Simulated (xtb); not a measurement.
**GFN1-xTB run of C2H10BSSi− (SMILES CS[BH2-]C[SiH3])**

Aim: the vertical singlet–triplet gap of C2H10BSSi− at GFN1-xTB, from 2 runs. 

The results are computed with xtb 6.7.1.

3 further runs of the same task are left out: 3 set aside as unsound or not needed.

## 1. The molecule

The species is C2H10BSSi− (15 atoms), meant as a singlet with charge -1. As SMILES, `CS[BH2-]C[SiH3]`. The shape is that of a GFN2-xTB optimisation. This is one conformer, not always the lowest.

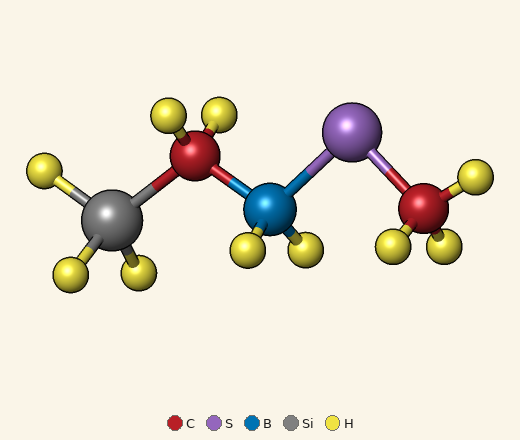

The structure, seen from a chosen angle (carbon red, sulfur purple, boron blue, silicon grey, hydrogen yellow).

## 2. Energy and forces at GFN1-xTB

Contents of in.coord:

```
$coord angs
    -2.2426800     0.9644200     1.8786700  C
    -0.8164600    -0.1564900     1.9313800  S
    -0.2057200     0.1328100     0.0771900  B
     1.1240800    -0.7914800    -0.1737200  C
     1.8230500    -0.6382200    -1.9008600  Si
    -2.7386600     0.9467100     2.8470900  H
    -2.9304000     0.6361100     1.1002600  H
    -1.8999100     1.9735600     1.6526200  H
     0.0319400     1.3159700    -0.0113800  H
    -1.1323400    -0.1937400    -0.6295600  H
     1.9014200    -0.5250900     0.5509600  H
     0.8855900    -1.8428300     0.0220600  H
     2.2635500     0.7204400    -2.2637700  H
     3.0330100    -1.4768400    -2.1104100  H
     0.9035200    -1.0653400    -2.9705300  H
$end
```

Command:

```sh
xtb -c -1 --grad --gfn 1 --parallel 1 -- in.coord > out.txt
```

Log (excerpt; [...] marks lines left out):

```text
* xtb version 6.7.1
[...]
          :  # basis functions                  52          :
[...]
          :  # electrons                        32          :
[...]
          :  Hamiltonian                  GFN1-xTB          :
[...]
          :  net charge                         -1          :
          :  unpaired electrons                  0          :
[...]
   *** convergence criteria satisfied after 10 iterations ***
[...]
         ::                     SUMMARY                     ::
         :::::::::::::::::::::::::::::::::::::::::::::::::::::
         :: total energy             -16.808347854806 Eh    ::
         :: gradient norm              0.033873327948 Eh/a0 ::
         :: HOMO-LUMO gap              3.888680655216 eV    ::
         ::.................................................::
         :: SCC energy               -16.964467988973 Eh    ::
         :: -> electrostatic           0.103836944699 Eh    ::
         :: repulsion energy           0.161706802043 Eh    ::
         :: dispersion energy         -0.005586667876 Eh    ::
         :: halogen bond corr.         0.000000000000 Eh    ::
         :: add. restraining           0.000000000000 Eh    ::
         :: total charge              -1.000000000000 e     ::
         :::::::::::::::::::::::::::::::::::::::::::::::::::::
[...]
        16        2.0000           -0.1712833              -4.6609 (HOMO)
        17                         -0.0283769              -0.7722 (LUMO)
[...]
     #   Z sym  total        # sym  WBO       # sym  WBO       # sym  WBO
 ---------------------------------------------------------------------------
     1   6 C    3.996 --     2 S    0.996     6 H    0.995     8 H    0.995
                             7 H    0.995
     2  16 S    1.912 --     1 C    0.996     3 B    0.821
     3   5 B    3.661 --     9 H    0.931    10 H    0.931     4 C    0.844
                             2 S    0.821     5 Si   0.104
     4   6 C    3.939 --     5 Si   1.201    11 H    0.914    12 H    0.914
                             3 B    0.844
     5  14 Si   4.339 --     4 C    1.201    15 H    0.947    13 H    0.947
                            14 H    0.942     3 B    0.104
     6   1 H    1.023 --     1 C    0.995
     7   1 H    1.023 --     1 C    0.995
     8   1 H    1.023 --     1 C    0.995
     9   1 H    0.981 --     3 B    0.931
[...]
          | TOTAL ENERGY              -16.808347854806 Eh   |
          | GRADIENT NORM               0.033873327948 Eh/α |
          | HOMO-LUMO GAP               3.888680655216 eV   |
           -------------------------------------------------
[...]
```

Standard error:

```text
normal termination of xtb
```

It took 0.051 s on 1 thread of Intel Xeon Platinum 8488C (Sapphire Rapids), shared host.

## 3. The triplet

Contents of .CHRG:

```
-1
```

Contents of .UHF:

```
2
```

Contents of input.xyz:

```xyz
15
C2H10BSSi
C     -2.24268     0.96442     1.87867
S     -0.81646    -0.15649     1.93138
B     -0.20572     0.13281     0.07719
C      1.12408    -0.79148    -0.17372
Si     1.82305    -0.63822    -1.90086
H     -2.73866     0.94671     2.84709
H     -2.93040     0.63611     1.10026
H     -1.89991     1.97356     1.65262
H      0.03194     1.31597    -0.01138
H     -1.13234    -0.19374    -0.62956
H      1.90142    -0.52509     0.55096
H      0.88559    -1.84283     0.02206
H      2.26355     0.72044    -2.26377
H      3.03301    -1.47684    -2.11041
H      0.90352    -1.06534    -2.97053
```

Command:

```sh
xtb --grad --gfn 1 -- input.xyz > input.out
```

Log (excerpt; [...] marks lines left out):

```text
* xtb version 6.7.1
[...]
          :  # basis functions                  52          :
[...]
          :  # electrons                        32          :
[...]
          :  Hamiltonian                  GFN1-xTB          :
[...]
          :  net charge                         -1          :
          :  unpaired electrons                  2          :
[...]
   *** convergence criteria satisfied after 17 iterations ***
[...]
         ::                     SUMMARY                     ::
         :::::::::::::::::::::::::::::::::::::::::::::::::::::
         :: total energy             -16.624987576611 Eh    ::
         :: gradient norm              0.098152560375 Eh/a0 ::
         :: HOMO-LUMO gap              0.367580575514 eV    ::
         ::.................................................::
         :: SCC energy               -16.781107710778 Eh    ::
         :: -> electrostatic           0.085820682581 Eh    ::
         :: repulsion energy           0.161706802043 Eh    ::
         :: dispersion energy         -0.005586667876 Eh    ::
         :: halogen bond corr.         0.000000000000 Eh    ::
         :: add. restraining           0.000000000000 Eh    ::
         :: total charge              -0.999999999969 e     ::
         :::::::::::::::::::::::::::::::::::::::::::::::::::::
[...]
        17        0.9992           -0.0199621              -0.5432 (HOMO)
        18        0.0008           -0.0064537              -0.1756 (LUMO)
[...]
          | TOTAL ENERGY              -16.624987576611 Eh   |
          | GRADIENT NORM               0.098152560375 Eh/α |
          | HOMO-LUMO GAP               0.367580575514 eV   |
           -------------------------------------------------
[...]
```

Standard error:

```text
normal termination of xtb
```

Run time: 0.063 s. Hardware: 1 thread of Intel Xeon Platinum 8488C (Sapphire Rapids), shared host.

## 4. Summary of results

Level: GFN1-xTB.

```
                                        quantity          value
                           singlet: total energy   -16.80835 Eh
                            singlet: HOMO energy       -4.66 eV
                            singlet: LUMO energy       -0.77 eV
                          singlet: HOMO–LUMO gap        3.89 eV
                      singlet: dispersion energy  -14.67 kJ/mol
               singlet: largest force on an atom     0.987 eV/Å
                           triplet: total energy   -16.62499 Eh
            triplet: HOMO energy (partly filled)       -0.54 eV
                            triplet: LUMO energy       -0.18 eV
                      triplet: dispersion energy  -14.67 kJ/mol
               triplet: largest force on an atom     3.308 eV/Å
vertical energy of the triplet above the singlet       4.989 eV
```

The method runs without spin polarisation, so open shells lack the exchange term that lowers high spin: such gaps come out too high and can have the wrong sign. The largest force (singlet) is 0.99 eV/Å: the shape isn't a stationary point for this species at this level. At this shape the triplet lies 4.99 eV (115 kcal/mol) above the singlet. For an anion a state so high probably lies above electron detachment.
